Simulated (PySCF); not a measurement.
# C3H8O2Si: core binding energies at several levels of theory, part 4 of 4

PySCF 2.14.0. Atoms count from 0. Earlier steps stand in the parts before.

## Step 9: Core holes by ΔSCF: SCAN, X2C

What the job is given:

```
{"job": {"kind": "xps", "basis": "def2-TZVP"}, "charge": 0, "multiplicity": 1}
C     -2.770783    -0.155305     0.400710
C     -1.788700     0.579391     0.931497
O     -0.462126     0.433574     0.756173
C     -0.015022    -0.615529    -0.084083
Si     1.872985    -0.494062    -0.092588
O      2.307866     1.047497    -0.544107
H     -2.591409    -0.998305    -0.267873
H     -3.804253     0.093229     0.643396
H     -1.991687     1.421264     1.600625
H     -0.425075    -0.492894    -1.105164
H     -0.366787    -1.596806     0.289597
H      2.372601    -0.844046     1.272244
H      2.441121    -1.428808    -1.101746
H      1.816069     1.740663    -0.090722
```

Level: delta-SCF UKS SCAN, def2-TZVP on the ionised atom, pcseg-1 elsewhere, spin-free X2C.

The log of the run:

```text
ground state, core basis on atom 0 (C), 145 functions
  cycle   1  E = -559.46300821  |g| = 8.15e-01
  cycle   2  E = -559.18087642  |g| = 1.44e+00
  cycle   3  E = -559.59125581  |g| = 1.69e-01
  cycle   4  E = -559.59726069  |g| = 6.11e-02
  cycle   5  E = -559.59801387  |g| = 2.51e-02
  cycle   6  E = -559.59814682  |g| = 1.25e-02
  cycle   7  E = -559.59818388  |g| = 3.27e-03
  cycle   8  E = -559.59818824  |g| = 9.09e-04
  cycle   9  E = -559.59818758  |g| = 1.57e-04
  E(ground) = -559.64411352 Eh
hole in C 1s of atom 0
  cycle   1  E = -548.36725816  |g| = 1.47e+00
  cycle   2  E = -546.17997105  |g| = 2.00e+00
  cycle   3  E = -548.48809944  |g| = 9.51e-01
  cycle   4  E = -548.86166777  |g| = 3.43e-01
  cycle   5  E = -548.90952866  |g| = 1.85e-01
  cycle   6  E = -548.92004209  |g| = 1.15e-01
  cycle   7  E = -548.92514564  |g| = 1.72e-02
  cycle   8  E = -548.92529517  |g| = 5.90e-03
  cycle   9  E = -548.92531991  |g| = 2.52e-03
  cycle  10  E = -548.92532491  |g| = 1.47e-03
  cycle  11  E = -548.92532900  |g| = 4.85e-04
  E(ion) = -548.97016972 Eh   <S^2> = 0.7761   hole on atom = 1.000   binding energy = 290.453 eV
ground state, core basis on atom 1 (C), 145 functions
  cycle   1  E = -559.59955139  |g| = 3.12e-02
  cycle   2  E = -559.59859715  |g| = 6.65e-02
  cycle   3  E = -559.59979728  |g| = 8.42e-03
  cycle   4  E = -559.59981148  |g| = 3.17e-03
  cycle   5  E = -559.59981289  |g| = 9.55e-04
  cycle   6  E = -559.59981299  |g| = 2.42e-04
  E(ground) = -559.64599938 Eh
hole in C 1s of atom 1
  cycle   1  E = -548.29770369  |g| = 1.47e+00
  cycle   2  E = -544.98780343  |g| = 2.55e+00
  cycle   3  E = -548.51882990  |g| = 7.98e-01
  cycle   4  E = -548.73119985  |g| = 5.08e-01
  cycle   5  E = -548.82100445  |g| = 2.42e-01
  cycle   6  E = -548.83861958  |g| = 1.59e-01
  cycle   7  E = -548.84961637  |g| = 2.77e-02
  cycle   8  E = -548.85013159  |g| = 1.36e-02
  cycle   9  E = -548.85040519  |g| = 8.23e-03
  cycle  10  E = -548.85062891  |g| = 6.71e-03
  cycle  11  E = -548.85074715  |g| = 3.65e-03
  cycle  12  E = -548.85076668  |g| = 2.00e-03
  cycle  13  E = -548.85076866  |g| = 6.74e-04
  cycle  14  E = -548.85076992  |g| = 1.66e-04
  E(ion) = -548.89486404 Eh   <S^2> = 0.8423   hole on atom = 1.000   binding energy = 292.553 eV
ground state, core basis on atom 2 (O), 145 functions
  cycle   1  E = -559.62194574  |g| = 4.62e-02
  cycle   2  E = -559.61998907  |g| = 1.02e-01
  cycle   3  E = -559.62234663  |g| = 7.95e-03
  cycle   4  E = -559.62236255  |g| = 2.35e-03
  cycle   5  E = -559.62236247  |g| = 6.41e-04
  cycle   6  E = -559.62236410  |g| = 2.66e-04
  E(ground) = -559.66658161 Eh
hole in O 1s of atom 2
  cycle   1  E = -538.97566259  |g| = 2.15e+00
  cycle   2  E = -537.93343316  |g| = 2.28e+00
  cycle   3  E = -539.47425812  |g| = 7.77e-01
  cycle   4  E = -539.63285724  |g| = 5.13e-01
  cycle   5  E = -539.77690008  |g| = 1.18e-01
  cycle   6  E = -539.78281643  |g| = 3.56e-02
  cycle   7  E = -539.78337763  |g| = 9.47e-03
  cycle   8  E = -539.78340708  |g| = 6.54e-03
  cycle   9  E = -539.78342603  |g| = 1.91e-03
  cycle  10  E = -539.78342894  |g| = 1.03e-03
  cycle  11  E = -539.78343228  |g| = 8.43e-04
  cycle  12  E = -539.78343714  |g| = 6.89e-04
  cycle  13  E = -539.78344239  |g| = 3.59e-04
  E(ion) = -539.82796032 Eh   <S^2> = 0.7633   hole on atom = 1.000   binding energy = 539.836 eV
ground state, core basis on atom 3 (C), 145 functions
  cycle   1  E = -559.59914169  |g| = 5.80e-02
  cycle   2  E = -559.59721984  |g| = 1.15e-01
  cycle   3  E = -559.59968251  |g| = 1.30e-02
  cycle   4  E = -559.59972770  |g| = 3.85e-03
  cycle   5  E = -559.59973049  |g| = 8.17e-04
  cycle   6  E = -559.59973019  |g| = 2.05e-04
  E(ground) = -559.64486202 Eh
hole in C 1s of atom 3
  cycle   1  E = -548.30678071  |g| = 1.47e+00
  cycle   2  E = -545.77592868  |g| = 2.33e+00
  cycle   3  E = -548.17610625  |g| = 1.22e+00
  cycle   4  E = -548.75729289  |g| = 4.97e-01
  cycle   5  E = -548.83266460  |g| = 2.41e-01
  cycle   6  E = -548.85430304  |g| = 1.06e-01
  cycle   7  E = -548.85977488  |g| = 2.82e-02
  cycle   8  E = -548.86019269  |g| = 7.02e-03
  cycle   9  E = -548.86022834  |g| = 2.29e-03
  cycle  10  E = -548.86023227  |g| = 1.44e-03
  cycle  11  E = -548.86023472  |g| = 1.24e-03
  cycle  12  E = -548.86023497  |g| = 2.53e-04
  E(ion) = -548.90417367 Eh   <S^2> = 0.7715   hole on atom = 1.000   binding energy = 292.269 eV
ground state, core basis on atom 4 (Si), 147 functions
  cycle   1  E = -559.63125982  |g| = 4.96e-02
  cycle   2  E = -559.63117704  |g| = 4.75e-02
  cycle   3  E = -559.63154748  |g| = 1.57e-02
  cycle   4  E = -559.63159490  |g| = 2.91e-03
  cycle   5  E = -559.63159647  |g| = 1.32e-03
  cycle   6  E = -559.63159625  |g| = 6.78e-04
  cycle   7  E = -559.63159736  |g| = 1.75e-04
  E(ground) = -559.63546083 Eh
hole in Si 1s of atom 4
  cycle   1  E = -490.66837093  |g| = 2.95e+00
  cycle   2  E = -489.27571163  |g| = 2.08e+00
  cycle   3  E = -487.63288754  |g| = 2.04e+00
  cycle   4  E = -491.38762205  |g| = 6.54e-01
  cycle   5  E = -491.54731772  |g| = 3.48e-01
  cycle   6  E = -491.59062479  |g| = 9.37e-02
  cycle   7  E = -491.59477023  |g| = 3.81e-02
  cycle   8  E = -491.59521901  |g| = 2.50e-02
  cycle   9  E = -491.59549178  |g| = 8.70e-03
  cycle  10  E = -491.59552779  |g| = 2.83e-03
  cycle  11  E = -491.59553167  |g| = 7.23e-04
  cycle  12  E = -491.59553283  |g| = 3.30e-04
  E(ion) = -491.60760873 Eh   <S^2> = 0.7520   hole on atom = 1.000   binding energy = 1851.132 eV
hole in Si 2p of atom 4
  cycle   1  E = -555.34466321  |g| = 1.18e+00
  cycle   2  E = -553.80821368  |g| = 1.52e+00
  cycle   3  E = -555.35110757  |g| = 6.95e-01
  cycle   4  E = -555.62815851  |g| = 1.90e-01
  cycle   5  E = -555.63837429  |g| = 1.77e-01
  cycle   6  E = -555.65227511  |g| = 5.80e-02
  cycle   7  E = -555.65378420  |g| = 1.89e-02
  cycle   8  E = -555.65393563  |g| = 7.57e-03
  cycle   9  E = -555.65395962  |g| = 2.33e-03
  cycle  10  E = -555.65396153  |g| = 9.74e-04
  cycle  11  E = -555.65396157  |g| = 2.76e-04
  E(ion) = -555.67041927 Eh   <S^2> = 0.7513   hole on atom = 1.003   binding energy = 107.894 eV
  2p3/2 = 107.658 eV   2p1/2 = 108.270 eV
ground state, core basis on atom 5 (O), 145 functions
  cycle   1  E = -559.62650268  |g| = 5.09e-02
  cycle   2  E = -559.62558796  |g| = 8.73e-02
  cycle   3  E = -559.62695167  |g| = 8.79e-03
  cycle   4  E = -559.62696894  |g| = 2.80e-03
  cycle   5  E = -559.62697016  |g| = 1.91e-03
  cycle   6  E = -559.62697152  |g| = 2.21e-04
  E(ground) = -559.66954505 Eh
hole in O 1s of atom 5
  cycle   1  E = -539.02494638  |g| = 2.13e+00
  cycle   2  E = -537.08288266  |g| = 2.27e+00
  cycle   3  E = -539.42857442  |g| = 8.53e-01
  cycle   4  E = -539.75969759  |g| = 3.15e-01
  cycle   5  E = -539.76950044  |g| = 2.89e-01
  cycle   6  E = -539.80574462  |g| = 8.24e-02
  cycle   7  E = -539.80897894  |g| = 1.47e-02
  cycle   8  E = -539.80906797  |g| = 7.09e-03
  cycle   9  E = -539.80909389  |g| = 1.88e-03
  cycle  10  E = -539.80909436  |g| = 1.00e-03
  cycle  11  E = -539.80909434  |g| = 3.26e-04
  E(ion) = -539.85302066 Eh   <S^2> = 0.7610   hole on atom = 1.000   binding energy = 539.235 eV
```

Run time: 54 s. Hardware: 1 thread of Arm Neoverse V1, shared host; peak memory 0.5 GiB.

The holes in one table. −ε is the ground-state orbital energy:

```
       hole  stands for                                    environment  ΔSCF (eV; 2p as the shell's mean)  −ε (eV)   ⟨S²⟩
  C1s on C0          C0  β carbon of an enol-ether or enamine type C=C                             290.45    273.2  0.776
  C1s on C1          C1                   alkene carbon bearing oxygen                             292.55    275.2  0.842
  O1s on O2          O2                                   ether oxygen                             539.84    517.8  0.763
  C1s on C3          C3                     sp3 CH2 bonded to O and Si                             292.27    274.9  0.771
Si1s on Si4         Si4                    silicon bonded to C, O, 2 H                            1851.13   1794.8  0.752
Si2p on Si4         Si4                    silicon bonded to C, O, 2 H                             107.86     96.7  0.751
  O1s on O5          O5                         oxygen bonded to Si, H                             539.24    516.6  0.761
```

With the spin-orbit splitting: Si4 2p3/2 107.66, 2p1/2 108.27 eV. The table gives each 2p level as the mean over the whole 2p shell (two parts 2p3/2, one part 2p1/2), which differs a little from the single hole in the log.

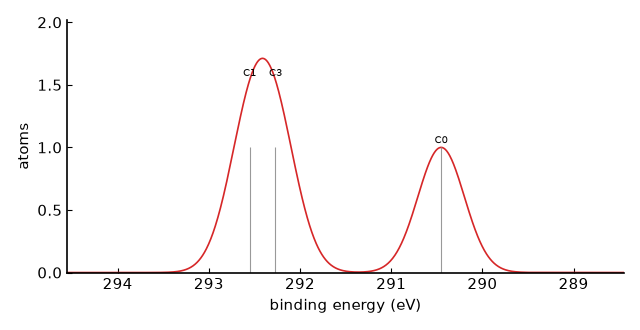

The C1s photoelectron lines, weighted by the number of atoms. Lines are broadened to a width of 0.60 eV (Gaussian).

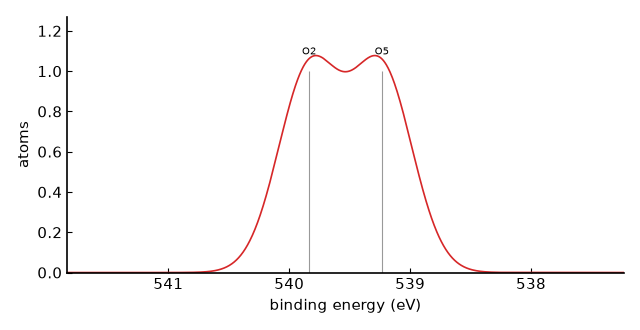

The O1s photoelectron lines, weighted by the number of atoms. Lines are broadened to a width of 0.60 eV (Gaussian).

## Step 10: Core-electron binding energies: SCAN, non-relativistic

Same as in step 9 but for these lines:

```diff
@@ -1,2 +1,2 @@
-{"job": {"kind": "xps", "basis": "def2-TZVP"}, "charge": 0, "multiplicity": 1}
+{"job": {"kind": "xps", "x2c": false}, "charge": 0, "multiplicity": 1}
 C     -2.770783    -0.155305     0.400710
```

Method: delta-SCF UKS SCAN, pcX-2 on the ionised atom, pcseg-1 elsewhere, non-relativistic.

The log of the run:

```text
ground state, core basis on atom 0 (C), 159 functions
  cycle   1  E = -558.77075437  |g| = 8.12e-01
  cycle   2  E = -558.49455646  |g| = 1.42e+00
  cycle   3  E = -558.89752341  |g| = 1.68e-01
  cycle   4  E = -558.90336199  |g| = 6.26e-02
  cycle   5  E = -558.90415549  |g| = 2.38e-02
  cycle   6  E = -558.90426729  |g| = 1.27e-02
  cycle   7  E = -558.90430962  |g| = 3.40e-03
  cycle   8  E = -558.90431023  |g| = 9.85e-04
  cycle   9  E = -558.90431084  |g| = 1.53e-04
  E(ground) = -558.94990219 Eh
hole in C 1s of atom 0
  cycle   1  E = -547.67548396  |g| = 1.50e+00
  cycle   2  E = -545.44136203  |g| = 2.15e+00
  cycle   3  E = -547.85037852  |g| = 9.14e-01
  cycle   4  E = -548.19974448  |g| = 3.24e-01
  cycle   5  E = -548.23798580  |g| = 1.72e-01
  cycle   6  E = -548.24658242  |g| = 1.04e-01
  cycle   7  E = -548.25074658  |g| = 1.54e-02
  cycle   8  E = -548.25085572  |g| = 6.16e-03
  cycle   9  E = -548.25087591  |g| = 2.76e-03
  cycle  10  E = -548.25088174  |g| = 1.56e-03
  cycle  11  E = -548.25088474  |g| = 6.13e-04
  cycle  12  E = -548.25088561  |g| = 4.97e-04
  E(ion) = -548.29574227 Eh   <S^2> = 0.7772   hole on atom = 1.000   binding energy = 289.914 eV
ground state, core basis on atom 1 (C), 159 functions
  cycle   1  E = -558.90598906  |g| = 4.56e-02
  cycle   2  E = -558.90531972  |g| = 5.62e-02
  cycle   3  E = -558.90599662  |g| = 2.67e-02
  cycle   4  E = -558.90616798  |g| = 8.52e-03
  cycle   5  E = -558.90618200  |g| = 1.21e-03
  cycle   6  E = -558.90618281  |g| = 3.05e-04
  E(ground) = -558.95205327 Eh
hole in C 1s of atom 1
  cycle   1  E = -547.60505328  |g| = 1.51e+00
  cycle   2  E = -544.17356942  |g| = 2.74e+00
  cycle   3  E = -547.86490551  |g| = 7.74e-01
  cycle   4  E = -548.05033223  |g| = 5.26e-01
  cycle   5  E = -548.14464427  |g| = 2.49e-01
  cycle   6  E = -548.16466725  |g| = 1.45e-01
  cycle   7  E = -548.17377686  |g| = 2.74e-02
  cycle   8  E = -548.17426076  |g| = 1.49e-02
  cycle   9  E = -548.17453762  |g| = 7.91e-03
  cycle  10  E = -548.17472303  |g| = 6.43e-03
  cycle  11  E = -548.17483860  |g| = 3.36e-03
  cycle  12  E = -548.17485664  |g| = 1.82e-03
  cycle  13  E = -548.17485916  |g| = 7.37e-04
  cycle  14  E = -548.17485960  |g| = 1.52e-04
  E(ion) = -548.21904261 Eh   <S^2> = 0.8466   hole on atom = 1.000   binding energy = 292.060 eV
ground state, core basis on atom 2 (O), 159 functions
  cycle   1  E = -558.92995679  |g| = 6.17e-02
  cycle   2  E = -558.92853218  |g| = 8.73e-02
  cycle   3  E = -558.93003475  |g| = 3.16e-02
  cycle   4  E = -558.93026080  |g| = 3.39e-03
  cycle   5  E = -558.93026470  |g| = 1.05e-03
  cycle   6  E = -558.93026441  |g| = 2.90e-04
  E(ground) = -558.97427129 Eh
hole in O 1s of atom 2
  cycle   1  E = -538.29737461  |g| = 2.23e+00
  cycle   2  E = -537.20732012  |g| = 2.51e+00
  cycle   3  E = -538.87354291  |g| = 7.09e-01
  cycle   4  E = -538.95564781  |g| = 5.49e-01
  cycle   5  E = -539.12335149  |g| = 1.08e-01
  cycle   6  E = -539.12810760  |g| = 3.66e-02
  cycle   7  E = -539.12870714  |g| = 1.03e-02
  cycle   8  E = -539.12874527  |g| = 6.17e-03
  cycle   9  E = -539.12876209  |g| = 1.99e-03
  cycle  10  E = -539.12876519  |g| = 9.92e-04
  cycle  11  E = -539.12876822  |g| = 8.15e-04
  cycle  12  E = -539.12877330  |g| = 6.60e-04
  cycle  13  E = -539.12877705  |g| = 3.58e-04
  E(ion) = -539.17280285 Eh   <S^2> = 0.7639   hole on atom = 1.000   binding energy = 538.825 eV
ground state, core basis on atom 3 (C), 159 functions
  cycle   1  E = -558.90522162  |g| = 6.89e-02
  cycle   2  E = -558.90330662  |g| = 1.15e-01
  cycle   3  E = -558.90571509  |g| = 2.06e-02
  cycle   4  E = -558.90576090  |g| = 1.46e-02
  cycle   5  E = -558.90582217  |g| = 1.47e-03
  cycle   6  E = -558.90582481  |g| = 2.53e-04
  E(ground) = -558.95076389 Eh
hole in C 1s of atom 3
  cycle   1  E = -547.61491966  |g| = 1.51e+00
  cycle   2  E = -545.00412748  |g| = 2.51e+00
  cycle   3  E = -547.60060440  |g| = 1.13e+00
  cycle   4  E = -548.08593062  |g| = 4.96e-01
  cycle   5  E = -548.15788230  |g| = 2.37e-01
  cycle   6  E = -548.17912905  |g| = 9.93e-02
  cycle   7  E = -548.18397836  |g| = 2.66e-02
  cycle   8  E = -548.18433469  |g| = 7.75e-03
  cycle   9  E = -548.18437476  |g| = 2.26e-03
  cycle  10  E = -548.18438177  |g| = 1.12e-03
  cycle  11  E = -548.18438166  |g| = 6.11e-04
  cycle  12  E = -548.18438278  |g| = 4.85e-04
  E(ion) = -548.22836481 Eh   <S^2> = 0.7730   hole on atom = 1.000   binding energy = 291.771 eV
ground state, core basis on atom 4 (Si), 170 functions
  cycle   1  E = -558.94799587  |g| = 3.40e-02
  cycle   2  E = -558.94802199  |g| = 2.58e-02
  cycle   3  E = -558.94813812  |g| = 1.07e-02
  cycle   4  E = -558.94815395  |g| = 5.84e-03
  cycle   5  E = -558.94816048  |g| = 1.68e-03
  cycle   6  E = -558.94816267  |g| = 3.59e-04
  E(ground) = -558.95264886 Eh
hole in Si 1s of atom 4
  cycle   1  E = -490.17222988  |g| = 4.32e+00
  cycle   2  E = -488.76762883  |g| = 2.46e+00
  cycle   3  E = -483.19145232  |g| = 3.03e+00
  cycle   4  E = -490.92517403  |g| = 7.68e-01
  cycle   5  E = -491.06151937  |g| = 6.11e-01
  cycle   6  E = -491.20736034  |g| = 1.10e-01
  cycle   7  E = -491.21205139  |g| = 6.66e-02
  cycle   8  E = -491.21351829  |g| = 4.18e-02
  cycle   9  E = -491.21427988  |g| = 1.10e-02
  cycle  10  E = -491.21433787  |g| = 3.44e-03
  cycle  11  E = -491.21434395  |g| = 7.32e-04
  cycle  12  E = -491.21434492  |g| = 2.66e-04
  E(ion) = -491.22595063 Eh   <S^2> = 0.7523   hole on atom = 1.000   binding energy = 1842.937 eV
hole in Si 2p of atom 4
  cycle   1  E = -554.66465914  |g| = 1.23e+00
  cycle   2  E = -553.10586905  |g| = 1.59e+00
  cycle   3  E = -554.68103949  |g| = 6.96e-01
  cycle   4  E = -554.95580944  |g| = 1.87e-01
  cycle   5  E = -554.96318142  |g| = 1.83e-01
  cycle   6  E = -554.97780016  |g| = 5.69e-02
  cycle   7  E = -554.97922615  |g| = 1.98e-02
  cycle   8  E = -554.97938902  |g| = 8.12e-03
  cycle   9  E = -554.97941637  |g| = 2.40e-03
  cycle  10  E = -554.97941945  |g| = 1.04e-03
  cycle  11  E = -554.97942039  |g| = 3.15e-04
  E(ion) = -554.99544315 Eh   <S^2> = 0.7515   hole on atom = 1.002   binding energy = 107.681 eV
  2p3/2 = 107.446 eV   2p1/2 = 108.063 eV
ground state, core basis on atom 5 (O), 159 functions
  cycle   1  E = -558.93401939  |g| = 6.16e-02
  cycle   2  E = -558.93362064  |g| = 6.14e-02
  cycle   3  E = -558.93417119  |g| = 2.88e-02
  cycle   4  E = -558.93430493  |g| = 4.85e-03
  cycle   5  E = -558.93431241  |g| = 1.56e-03
  cycle   6  E = -558.93431122  |g| = 4.12e-04
  E(ground) = -558.97664432 Eh
hole in O 1s of atom 5
  cycle   1  E = -538.34602964  |g| = 2.21e+00
  cycle   2  E = -536.35637532  |g| = 2.52e+00
  cycle   3  E = -538.83787616  |g| = 7.80e-01
  cycle   4  E = -539.10137711  |g| = 3.23e-01
  cycle   5  E = -539.12411753  |g| = 2.56e-01
  cycle   6  E = -539.15211308  |g| = 8.24e-02
  cycle   7  E = -539.15531346  |g| = 1.33e-02
  cycle   8  E = -539.15538482  |g| = 6.72e-03
  cycle   9  E = -539.15540656  |g| = 1.84e-03
  cycle  10  E = -539.15540777  |g| = 9.23e-04
  cycle  11  E = -539.15540795  |g| = 3.36e-04
  E(ion) = -539.19872538 Eh   <S^2> = 0.7617   hole on atom = 1.000   binding energy = 538.185 eV
```

It took 57 s on 1 thread of Arm Neoverse V1, shared host; peak memory 0.68 GiB.

Binding energies by hole, beside the orbital energy of the ground state; the difference holds orbital relaxation and, for a density functional, its self-interaction error:

```
       hole  stands for                                    environment  ΔSCF (eV; 2p as the shell's mean)  −ε (eV)   ⟨S²⟩
  C1s on C0          C0  β carbon of an enol-ether or enamine type C=C                             289.91    273.2  0.777
  C1s on C1          C1                   alkene carbon bearing oxygen                             292.06    275.2  0.847
  O1s on O2          O2                                   ether oxygen                             538.83    517.5  0.764
  C1s on C3          C3                     sp3 CH2 bonded to O and Si                             291.77    274.9  0.773
Si1s on Si4         Si4                    silicon bonded to C, O, 2 H                            1842.94   1789.7  0.752
Si2p on Si4         Si4                    silicon bonded to C, O, 2 H                             107.65     96.7  0.752
  O1s on O5          O5                         oxygen bonded to Si, H                             538.18    516.3  0.762
```

With the spin-orbit splitting: Si4 2p3/2 107.45, 2p1/2 108.06 eV. The table gives each 2p level as the mean over the whole 2p shell (two parts 2p3/2, one part 2p1/2), which differs a little from the single hole in the log.

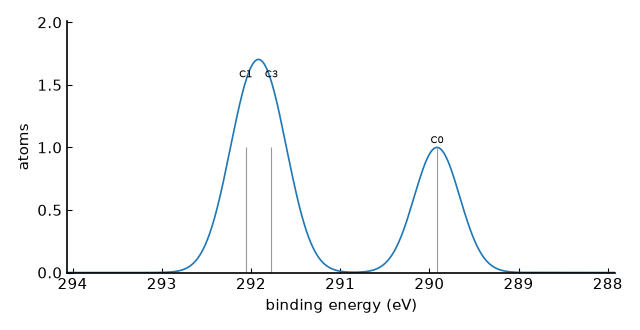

The C1s photoelectron lines, weighted by the number of atoms. Lines are broadened to a width of 0.60 eV (Gaussian).

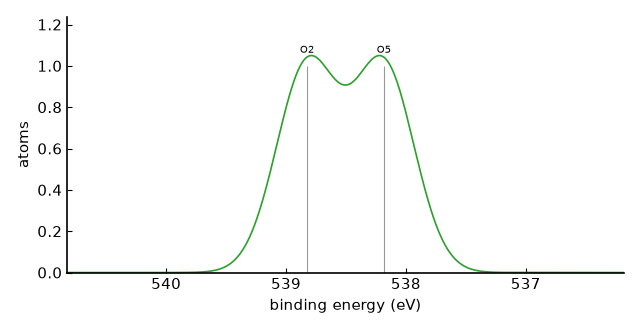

The O1s photoelectron lines, weighted by the number of atoms. Lines are broadened to a width of 0.60 eV (Gaussian).

## Step 11: Outcome

The summary covers parts 1 to 4.

| quantity | value |
| --- | --- |
| point group | C1 |
| rotational constants (main isotopes) | 8.00, 1.32, 1.21 GHz |
| C1s binding energies, SCAN/pcX-2 | C1 292.16, C3 291.87, C0 290.02 eV |
| O1s binding energies, SCAN/pcX-2 | O2 539.21, O5 538.56 eV |
| Si1s binding energies, SCAN/pcX-2 | Si4 1847.29 eV |
| Si2p binding energies, SCAN/pcX-2 | Si4 107.61 eV |
| C1s binding energies, B3LYP/pcX-2 | C1 292.29, C3 291.89, C0 290.17 eV |
| O1s binding energies, B3LYP/pcX-2 | O2 538.97, O5 538.35 eV |
| Si1s binding energies, B3LYP/pcX-2 | Si4 1845.96 eV |
| Si2p binding energies, B3LYP/pcX-2 | Si4 107.61 eV |
| C1s binding energies, PBE0/pcX-2 | C1 291.73, C3 291.37, C0 289.61 eV |
| O1s binding energies, PBE0/pcX-2 | O2 538.55, O5 537.82 eV |
| Si1s binding energies, PBE0/pcX-2 | Si4 1845.09 eV |
| Si2p binding energies, PBE0/pcX-2 | Si4 107.25 eV |
| C1s binding energies, PBE/pcX-2 | C1 291.23, C3 290.93, C0 289.19 eV |
| O1s binding energies, PBE/pcX-2 | O2 538.28, O5 537.55 eV |
| Si1s binding energies, PBE/pcX-2 | Si4 1843.91 eV |
| Si2p binding energies, PBE/pcX-2 | Si4 106.90 eV |
| C1s binding energies, HF/pcX-2 (standing for 2 of 3 atoms) | C3 291.79, C0 289.90 eV |
| O1s binding energies, HF/pcX-2 | O2 538.42, O5 537.88 eV |
| Si1s binding energies, HF/pcX-2 | Si4 1848.24 eV |
| Si2p binding energies, HF/pcX-2 | Si4 107.09 eV |
| C1s binding energies, SCAN/pcX-1 | C1 292.21, C3 291.88, C0 290.04 eV |
| O1s binding energies, SCAN/pcX-1 | O2 539.28, O5 538.66 eV |
| Si1s binding energies, SCAN/pcX-1 | Si4 1847.41 eV |
| Si2p binding energies, SCAN/pcX-1 | Si4 107.85 eV |
| C1s binding energies, SCAN/def2-TZVP | C1 292.55, C3 292.27, C0 290.45 eV |
| O1s binding energies, SCAN/def2-TZVP | O2 539.84, O5 539.24 eV |
| Si1s binding energies, SCAN/def2-TZVP | Si4 1851.13 eV |
| Si2p binding energies, SCAN/def2-TZVP | Si4 107.86 eV |
| C1s binding energies, SCAN/pcX-2, non-relativistic | C1 292.06, C3 291.77, C0 289.91 eV |
| O1s binding energies, SCAN/pcX-2, non-relativistic | O2 538.83, O5 538.18 eV |
| Si1s binding energies, SCAN/pcX-2, non-relativistic | Si4 1842.94 eV |
| Si2p binding energies, SCAN/pcX-2, non-relativistic | Si4 107.65 eV |

**Reading.** Single values in the summary come from the first sound run of each kind (SCAN/pcX-2), which need not be the best level. The start of the PBE0/def2-SVP relaxation was shaken at random by about 0.01 Å, so part of the energy gained, and of the first lengths quoted, undoes that. The optimisation took 6 steps and gained 0.172 eV; among the close pairs (by a distance rule), Si4–H12 changed most, from 1.434 to 1.488 Å. No frequency check was run at this level, so the end point may be a saddle. At B3LYP/pcX-2: The C1s levels kept as sound span 2.12 eV, from C0 (β carbon of an enol-ether or enamine type C=C) up to C1 (alkene carbon bearing oxygen). At B3LYP/pcX-2: The O1s levels kept as sound span 0.62 eV, from O5 (oxygen bonded to Si, H) up to O2 (ether oxygen). At PBE/pcX-2: C1 (alkene carbon bearing oxygen) binds its C1s electron 2.03 eV more tightly than C0 (β carbon of an enol-ether or enamine type C=C). At HF/pcX-2: C3 (sp3 CH2 bonded to O and Si) binds its C1s electron 1.89 eV more tightly than C0 (β carbon of an enol-ether or enamine type C=C). Only 2 of the 3 C atoms are covered by sound results. At SCAN/pcX-1: The C1s levels kept as sound span 2.17 eV, from C0 (β carbon of an enol-ether or enamine type C=C) up to C1 (alkene carbon bearing oxygen). At SCAN/pcX-2, non-relativistic: C1 (alkene carbon bearing oxygen) binds its C1s electron 2.15 eV more tightly than C0 (β carbon of an enol-ether or enamine type C=C).
